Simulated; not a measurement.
**Run report: GeN₂H₃, single-point calculation**

GeN₂H₃, multiplicity 2, computed with MP2/def2-TZVP, UHF.

The geometry was optimised with PBE0/def2-SVP.

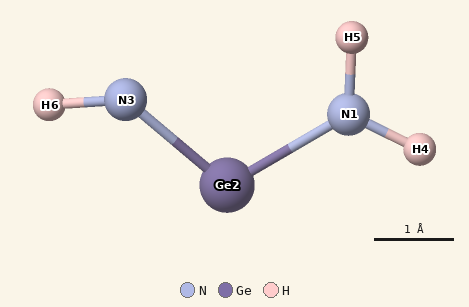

Fig. 1: The structure (ball-and-stick view, seen at a tilt; atoms are numbered from 1 in the order of the input). Sticks mark near contacts.

Results in brief:

| quantity | value |
| --- | --- |
| outcome | converged |
| total energy | −2186.636141 hartree |
| SCF energy | −2186.023992 hartree |
| MP2 energy | −2186.636141 hartree |
| correlation energy | −0.612149 hartree |
| basis functions | 128 |
| ⟨S²⟩ | 0.843 |
| SCF solution under orbital rotations | stable |
| hardware | 1 thread of Arm Neoverse V1, 24 GiB of memory available, shared host |
| wall time | 16 s |
| peak memory | 0.27 GiB |

⟨S²⟩ is 0.84 against 0.75 for a pure state: the solution is spin-contaminated.

Input:
```yaml
crystal:
  periodic: [false, false, false]
  atoms:
    - {symbol: N, position_ang: [-1.230976, 0.098873, -0.682189]}
    - {symbol: Ge, position_ang: [-0.053194, -1.131559, -0.073935]}
    - {symbol: "N", position_ang: [1.320587, -0.236253, 0.552072]}
    - {symbol: H, position_ang: [-2.050806, -0.153758, -1.218504]}
    - {symbol: H, position_ang: [-1.110464, 1.098142, -0.559702]}
    - {symbol: H, position_ang: [1.994453, -0.585945, 1.234359]}
basis:
  gaussian: {orbitals: def2-TZVP}
magnetization: {spin_polarized: true, initial_magnetization: 1}
correlation: {method: mp2, frozen_orbitals: {Ge: 9, H: 0, "N": 1}}
```

Launched with:
```bash
dft run input.yaml --threads 1 --pin off --max-ram 3480MiB --events-out events.jsonl --progress --plain --runs-dir runs
```

The program's output:
```
Functional definition: HF
  name "HF"
  exchange = exact_x
  correlation = 0
873 factors; integrals over basis functions are off by at most 1.3e-3 eV
mean field evaluation 1: about -59478.1526 eV, gradient 3.6e1 eV
mean field evaluation 2: about -59478.1543 eV, gradient 3.6e1 eV
mean field evaluation 4: about -59484.0464 eV, gradient 4.7e0 eV
mean field evaluation 8: about -59484.6085 eV, gradient 9.7e-1 eV
mean field evaluation 16: about -59484.7034 eV, gradient 1.8e0 eV
mean field evaluation 32: about -59484.7168 eV, gradient 1.5e0 eV
mean field evaluation 64: about -59484.7291 eV, gradient 1.8e-1 eV
mean field -59484.74318811 eV, -2186.0239919560 hartree, gradient 4.5e-6 eV, S^2 0.842893; 5 other end points of the search recorded, 0 dependent functions left out
11 core orbitals not correlated: weight in the atoms' cores, before any rotation towards them, 1.000 or more for the frozen orbitals, at most 0.000 for the correlated occupied ones
reference -59484.74318811 eV, -2186.0239919560 hartree; 14, 13 occupied and 103, 104 virtual orbitals, 873 factors
second order -16.65742976 eV of doubles, -0.00000000 eV of singles
Total energy: -59501.40061787 eV, -2186.6361412088 hartree
```
